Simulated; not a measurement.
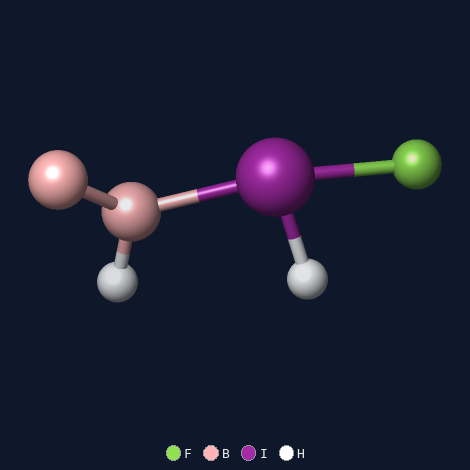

Figure made from data computed with an electronic-structure code.

Ball-and-stick drawing of a structure. Every bond is drawn as one stick, whatever its order.

What is the molecular formula?

Answer. B₂FH₂I, 6 atoms: 2 boron, 1 fluorine, 2 hydrogen and 1 iodine.

Which point group does it belong to?

Answer. C1.

How many atoms are distinct by symmetry?

Answer. 6: 1 F, 1 B, 1 B, 1 I, 1 H, 1 H.

Time and hardware: the run behind this (6 atoms in its input) took 30 s on 2 threads of Intel Xeon Platinum 8259CL. The host was shared, so the time is rough. The program was a development build.
